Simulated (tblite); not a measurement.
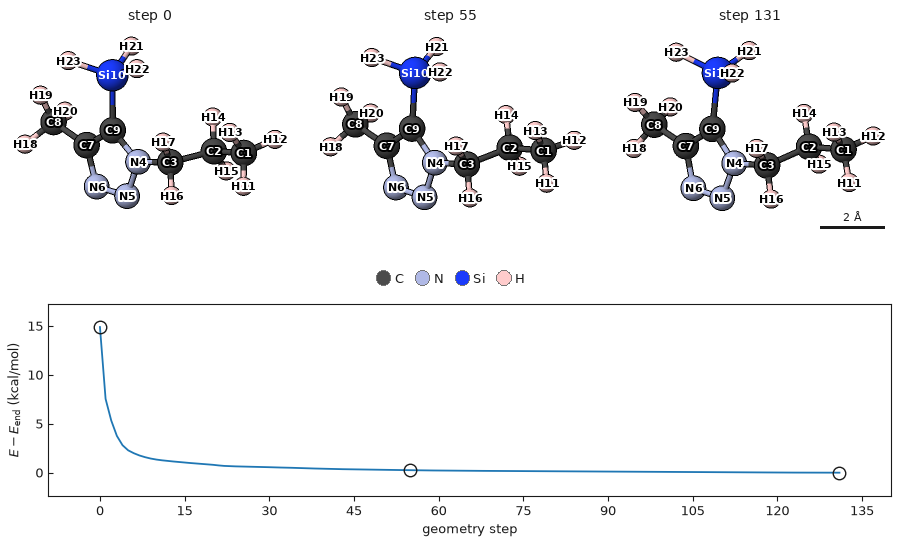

Frames of a relaxation of C6H13N3Si, marked on the history of the run. A ball-and-stick model, seen at a tilt.

Method: tblite, GFN2-xTB geometry optimisation, gas phase. 

Q: What happens along the run?

A: H21 moves most after the best rigid fit: 0.62 Å. By element the largest moves are H 0.62 Å, N 0.23 Å, C 0.21 Å, Si 0.19 Å. Among the contacts that change: C1–H13 1.140 → 1.088 Å, N5–N6 1.328 → 1.283 Å, C2–C3 1.500 → 1.530 Å, Si10–H21 1.495 → 1.466 Å. Bond angles that change, for instance: H11–C1–H12 116.4° → 108.4°, C3–C2–H15 116.4° → 108.9°, H18–C8–H19 103.1° → 109.7°. Among other motions, torsion angles change about C7–C8 by about 20°. After 131 geometry steps the energy has fallen by 14.9 kcal/mol. From step 0 to 55: H18 moves most (0.29 Å), energy −14.6 kcal/mol. From step 55 to 131: H atoms move most (0.45 Å), energy −0.25 kcal/mol.
